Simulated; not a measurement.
**Hf: a changed input and its effect**

System: Hf (1 atom in the cell).
Method of run A: DFT PBE, scalar-relativistic, plane waves, PAW, no spin polarisation.

The structure was built on a prototype by a generator; it need not be a known phase. Text and figures count atoms from 1; the logs count them from 0 in places.

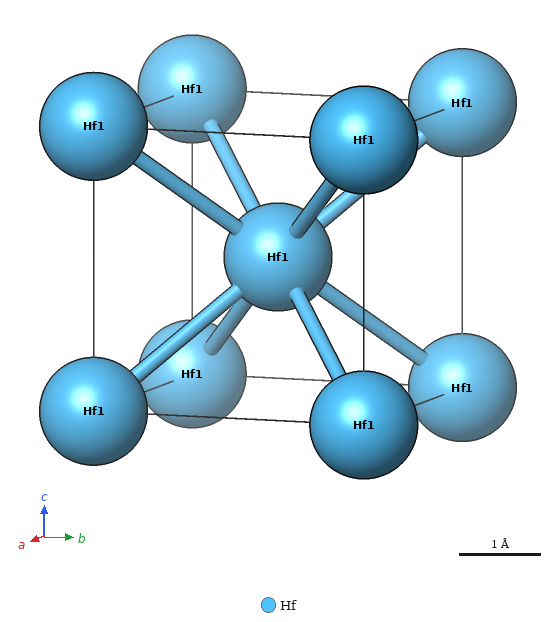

**Figure 1.** The structure as given in the input (ball-and-stick view of the cell 2 times as large as that of the calculation, set on its symmetry axes, seen slightly off an axis; atoms are numbered from 1 in the order of the input). Near neighbours in the crystal (not all of them lie inside the picture): Hf has 8 Hf at 3.08 Å.

The input, run A:
```yaml
crystal:
  lattice:
    - [-1.777047825, 1.777047825, 1.777047825]
    - [1.777047825, -1.777047825, 1.777047825]
    - [1.777047825, 1.777047825, -1.777047825]
  atoms:
    - { symbol: Hf, position: [0.0, 0.0, 0.0] }
basis:
  ecutwfc: 420
  ecutrho_ratio: 4
kpoints:
  mp_grid: { grid: [16, 16, 16] }
hamiltonian:
  xc: pbe
scf:
  occupations: { method: gaussian, width: 0.05 }
output:
  forces: true
  stress: true
  eigenvalues: true
```

Hardware: 2 threads of an Arm (aarch64) CPU, shared host.

Output, shortened to warnings, some set-up lines, iterations and results (run A):
```
Basis set: ecut = 420 eV, 429 PW (Γ), exchange–correlation on 48×48×48 points (8 copies of the dense FFT grid, shifted against one another)
Symmetry: 48 space group operations
k-points: 145 of 4096
Initial density: superposition of atomic densities (neutral atoms: chi_scale 0, normalization atom), corrected by the library's trained network
[...]
SCF iter   1: F=—  HF=-15721.185574 eV  |F-HF|=—  |Δ(HF+E_count)|=         —  Δρ=2.66e-3  dr2=7.50e-4  ethr=1.77e-3  ⟨swp⟩=5.1  Hψ=10533  notcnv=0
SCF iter   2: F=—  HF=-15721.185402 eV  |F-HF|=—  |Δ(HF+E_count)|=   1.72e-4  Δρ=1.59e-3  dr2=3.03e-4  ethr=2.88e-6  ⟨swp⟩=2.6  Hψ=5175  notcnv=0
SCF iter   3: F=—  HF=-15721.185379 eV  |F-HF|=—  |Δ(HF+E_count)|=   2.27e-5  Δρ=2.33e-4  dr2=8.70e-6  ethr=1.16e-6  ⟨swp⟩=1.8  Hψ=2638  notcnv=0
SCF iter   4: F=—  HF=-15721.185378 eV  |F-HF|=—  |Δ(HF+E_count)|=   1.30e-6  Δρ=1.50e-4  dr2=3.49e-6  ethr=3.35e-8  ⟨swp⟩=2.1  Hψ=4169  notcnv=0  defer=2
SCF iter   5: F=—  HF=-15721.185376 eV  |F-HF|=—  |Δ(HF+E_count)|=   1.80e-6  Δρ=3.67e-5  dr2=2.02e-7  ethr=1.34e-8  ⟨swp⟩=2.0  Hψ=4106  notcnv=0  defer=2
SCF iter   6: F=-15721.185376 eV  HF=-15721.185376 eV  |F-HF|=1.53e-9  |Δ(HF+E_count)|=   1.13e-7  Δρ=6.96e-6  dr2=7.45e-9  ethr=3.85e-10  ⟨swp⟩=5.8  Hψ=11070  notcnv=0
SCF 1 converged in 6 iterations: F = -15721.185376 eV  dr2 = 7.45e-9
SCF converged after 6 iterations
Free energy (F): -15721.185376 eV
Harris-Foulkes:  -15721.185376 eV  (|F-HF|=1.53e-9)
Internal energy: -15721.183950 eV  (E = F + TS)
E sigma→0 (E₀):  -15721.184663 eV
Entropy (-TS):   -0.001426 eV (-1.426 meV/atom)
Fermi energy:    19.485024 eV
--- Per-component energies (eV) ---
  E_band       = 34.873161
  E_kinetic    = 424.457512
  E_local      = -5078.361436  (includes V_loc(G=0)·N_el)
  E_nonlocal   = -1244.476917
  E_hartree    = 2388.530945
  E_xc         = -300.028291
  E_vxc        = -266.117778  (∫ρ·V_xc dr)
  E_paw        = -6927.635454  (= ΣΔE_a)
  E_vpaw       = 1422.315240  (= ΣTr[D̂ρ^β])
  E_aug_tail   = -0.000001  (compensation charges beyond the density's cutoff)
  E_ewald      = -4983.670308
  E_smearing   = -0.001426  (= −TS)
  E_closure    = 0.000000  (closes the sum)
  Σ components = -15721.185376   (vs F -15721.185376, Δ=0.00e0)
--- Forces (eV/Å), atoms counted from 1 ---
  atom   1  Hf     0.00000000     0.00000000    -0.00000000
  max |Σ_I F_I| component: 4.60e-31 eV/Å
--- Stress (GPa, compression-positive) ---
       -0.889601       0.000000       0.000000
       -0.000000      -0.889601      -0.000000
       -0.000000      -0.000000      -0.889601
  P = ⅓ Tr σ = -0.8896 GPa (-8.896 kbar)
```

For run B the input was changed thus:
```diff
-    - [-1.777047825, 1.777047825, 1.777047825]
-    - [1.777047825, -1.777047825, 1.777047825]
-    - [1.777047825, 1.777047825, -1.777047825]
+    - [-1.7719049793, 1.7719049793, 1.7719049793]
+    - [1.7719049793, -1.7719049793, 1.7719049793]
+    - [1.7719049793, 1.7719049793, -1.7719049793]
```

Predict how the results change.

With the same functional and potentials, run B lies 0.5 meV per atom lower. The pressure goes from −0.89 to 0.00 GPa. The volume per atom goes from 22.45 to 22.25 Å³. The cell is scaled evenly with the atoms at fixed fractional positions, so −ΔP/Δ ln V estimates the bulk modulus midway between the two volumes: about 100 GPa. The number of SCF iterations is the same.

Output, shortened to warnings, some set-up lines, iterations and results (run B):
```
Basis set: ecut = 420 eV, 429 PW (Γ), exchange–correlation on 48×48×48 points (8 copies of the dense FFT grid, shifted against one another)
Symmetry: 48 space group operations
k-points: 145 of 4096
Initial density: superposition of atomic densities (neutral atoms: chi_scale 0, normalization atom), corrected by the library's trained network
[...]
SCF iter   1: F=—  HF=-15721.186136 eV  |F-HF|=—  |Δ(HF+E_count)|=         —  Δρ=2.66e-3  dr2=7.32e-4  ethr=1.77e-3  ⟨swp⟩=5.2  Hψ=10594  notcnv=0
SCF iter   2: F=—  HF=-15721.185944 eV  |F-HF|=—  |Δ(HF+E_count)|=   1.92e-4  Δρ=1.59e-3  dr2=2.91e-4  ethr=2.81e-6  ⟨swp⟩=2.5  Hψ=5219  notcnv=0
SCF iter   3: F=—  HF=-15721.185914 eV  |F-HF|=—  |Δ(HF+E_count)|=   3.02e-5  Δρ=2.33e-4  dr2=8.59e-6  ethr=1.12e-6  ⟨swp⟩=1.8  Hψ=2685  notcnv=0
SCF iter   4: F=—  HF=-15721.185917 eV  |F-HF|=—  |Δ(HF+E_count)|=   2.67e-6  Δρ=1.49e-4  dr2=3.40e-6  ethr=3.31e-8  ⟨swp⟩=2.0  Hψ=4146  notcnv=0  defer=2
SCF iter   5: F=—  HF=-15721.185915 eV  |F-HF|=—  |Δ(HF+E_count)|=   1.66e-6  Δρ=3.44e-5  dr2=1.76e-7  ethr=1.31e-8  ⟨swp⟩=2.0  Hψ=4097  notcnv=0  defer=2
SCF iter   6: F=-15721.185915 eV  HF=-15721.185915 eV  |F-HF|=2.26e-9  |Δ(HF+E_count)|=   1.58e-7  Δρ=7.49e-6  dr2=8.88e-9  ethr=3.85e-10  ⟨swp⟩=5.8  Hψ=10699  notcnv=0
SCF 1 converged in 6 iterations: F = -15721.185915 eV  dr2 = 8.88e-9
SCF converged after 6 iterations
Free energy (F): -15721.185915 eV
Harris-Foulkes:  -15721.185915 eV  (|F-HF|=2.26e-9)
Internal energy: -15721.184549 eV  (E = F + TS)
E sigma→0 (E₀):  -15721.185232 eV
Entropy (-TS):   -0.001366 eV (-1.366 meV/atom)
Fermi energy:    19.674539 eV
--- Per-component energies (eV) ---
  E_band       = 40.252328
  E_kinetic    = 424.800787
  E_local      = -5055.131822  (includes V_loc(G=0)·N_el)
  E_nonlocal   = -1244.438547
  E_hartree    = 2379.593357
  E_xc         = -300.155683
  E_vxc        = -266.287196  (∫ρ·V_xc dr)
  E_paw        = -6927.717533  (= ΣΔE_a)
  E_vpaw       = 1422.128300  (= ΣTr[D̂ρ^β])
  E_aug_tail   = -0.000001  (compensation charges beyond the density's cutoff)
  E_ewald      = -4998.135106
  E_smearing   = -0.001366  (= −TS)
  E_closure    = -0.000000  (closes the sum)
  Σ components = -15721.185915   (vs F -15721.185915, Δ=0.00e0)
--- Forces (eV/Å), atoms counted from 1 ---
  atom   1  Hf     0.00000000    -0.00000000     0.00000000
  max |Σ_I F_I| component: 4.03e-31 eV/Å
--- Stress (GPa, compression-positive) ---
       -0.000719       0.000000      -0.000000
       -0.000000      -0.000719      -0.000000
        0.000000       0.000000      -0.000719
  P = ⅓ Tr σ = -0.0007 GPa (-0.007 kbar)
```

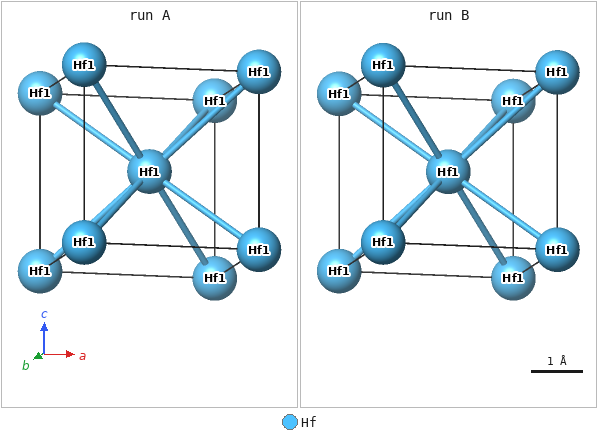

**Figure 2.** The two input geometries at one scale (ball-and-stick view of the cell 2 times as large as that of the calculation, set on its symmetry axes, seen at an oblique angle). The atoms keep their places relative to the cell (all moves are under 0.005 Å). Cell: a = b = c 3.554 → 3.544 Å (−0.3 %). Volume −0.9 %. Among the contacts that change: Hf1–Hf1 3.078 → 3.069 Å.

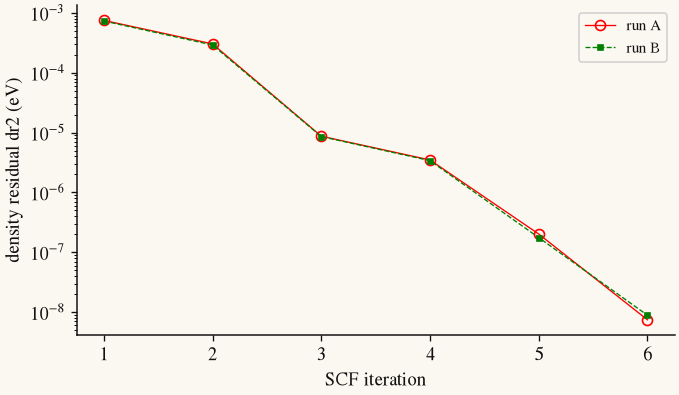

**Figure 3.** Convergence of the two runs: density residual dr2 against the SCF iteration. Run A takes 6 iterations in all, and run B takes 6.

The two runs side by side:

| quantity | run A | run B |
| --- | --- | --- |
| outcome | converged | converged |
| free energy per atom (eV) | −15721.1854 | −15721.1859 |
| energy per atom, smearing taken to zero (eV) | −15721.1847 | −15721.1852 |
| gap on the mesh (eV) | 0.00 | 0.00 |
| pressure (GPa) | −0.89 | 0.00 |
| volume per atom (Å³) | 22.45 | 22.25 |
| largest force (eV/Å) | 0.000 | 0.000 |
| SCF iterations | 6 | 6 |
| irreducible k-points | 145 | 145 |
| plane waves at Γ | 429 | 429 |
| wall time (shared host) | 2.4 s | 2.5 s |

For both runs: Spin–orbit coupling is left out, which matters for Hf.
